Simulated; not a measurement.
# Where the states of amorphous Bi₇.₅O₆₅.₄Te₂₇.₁ lie

Amorphous Bi₇.₅O₆₅.₄Te₂₇.₁. The cell has 107 atoms. It was melted and quenched with a machine-learned potential, then relaxed with the functional used here. Calculated with the r²SCAN functional (a plane-wave cutoff of 500 eV and the Γ point alone). The curves show what each element contributes.

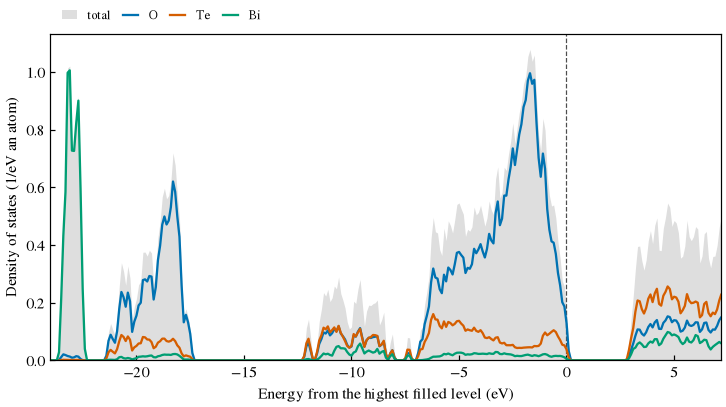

The gap between the highest filled and the lowest empty level is 3.0 eV. Only the Γ point was run; other k-points may narrow this a little. The uppermost 1.5 eV of filled states are mostly O p (about 85 %). In the first eV above the gap, Te p has the largest share (about 50 %). From −23.6 to −22.4 eV lie the Bi d states, 10 electrons an atom. Gaps from r²SCAN are as a rule too small. Spin–orbit coupling is left out. This cell is one sample of the disorder; single levels at the edges of the gap, and with them its width, differ from sample to sample.

Measured cost: 2.4 min on 4 threads of Arm Neoverse V1, shared host (SCF and DOS, r2SCAN, Bi8Te29O70, 107 atoms, k-mesh 1×1×1, cutoff 500 eV).
